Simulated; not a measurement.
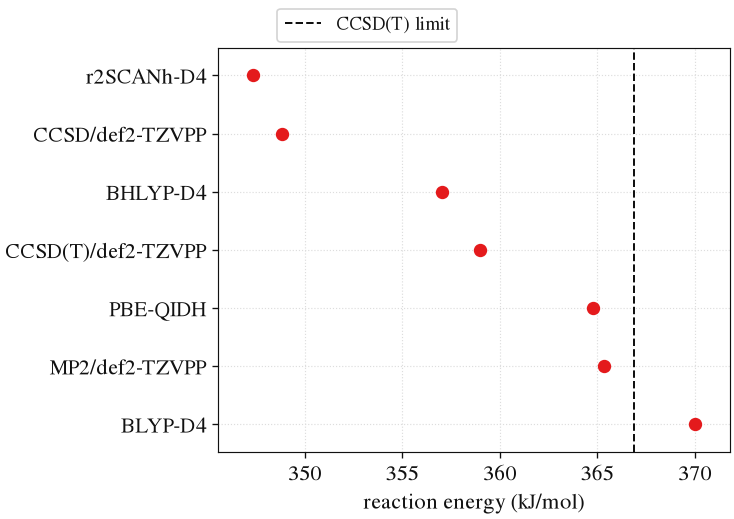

Electronic reaction energy of C₂H₆O₂Zn (C[O][Zn][O]C) → CH₂ ([CH2]) [triplet] + CH₄O₂Zn (C[O][Zn][OH]) (SMILES in brackets) at several levels (functionals in def2-TZVPP unless a basis is named), isolated molecules at PBE0-D4 triple-zeta geometries, minima by their frequencies, no zero-point or thermal terms. The line is frozen-core CCSD(T) at the basis limit (MP2 extrapolated from triple and quadruple zeta, plus CCSD(T) less MP2 in a smaller set). Choice of cores on heavy atoms: Zn/Cu 3s3p. PBE-QIDH holds a correlation term that converges slowly with the basis, so part of the distance to the limit is basis error. No dispersion term is added to PBE-QIDH. The distance of CCSD/def2-TZVPP, CCSD(T)/def2-TZVPP and MP2/def2-TZVPP to the limit includes basis error. The limit lies 7.9 kJ/mol from CCSD(T)/def2-TZVPP, so the line itself is uncertain by a part of that.

> What do zero-point energy and temperature add?

Zero-point change −29.2 kJ/mol; at 298.15 K and 1 bar the CCSD(T) limit plus thermal terms gives an enthalpy of reaction of 343.6 and a free energy of 297.4 kJ/mol (harmonic PBE0-D4 modes, ideal gas).

> Give the values.

| level | kJ/mol | less CCSD(T) limit |
| --- | --- | --- |
| r2SCANh-D4 | 347.4 | −19.5 |
| CCSD/def2-TZVPP | 348.8 | −18.1 |
| BHLYP-D4 | 357.1 | −9.8 |
| CCSD(T)/def2-TZVPP | 359.0 | −7.9 |
| PBE-QIDH | 364.8 | −2.1 |
| MP2/def2-TZVPP | 365.4 | −1.6 |
| BLYP-D4 | 370.0 | 3.1 |
| CCSD(T) limit | 366.9 | 0.0 |

Known limits of this run: no scalar relativity up to krypton; one conformer of each flexible molecule; other spin states of the triplet species weren't compared here.
